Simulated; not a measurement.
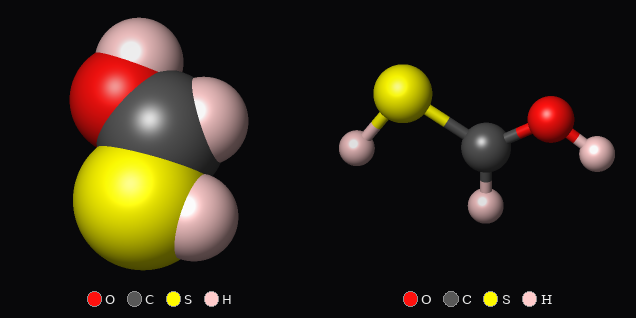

Both panels show the same species.

State: charge +1, singlet. Computed geometry: PBE0-D4/def2-TZVP optimisation. No frequency run is at hand to confirm it as a minimum.

Question: Which formula does it have?

Answer: CH3OS(+), 6 atoms: 1 carbon, 3 hydrogen, 1 oxygen and 1 sulfur.

Question: What is its SMILES?

Answer: [H]/[S+]=C/O

Timing: the PBE0-D4/def2-TZVP relaxation behind this (6 atoms in its input) needed 14 s of wall time on 2 threads of Intel Xeon Platinum 8259CL. The host was shared with other jobs. The program was a development build.
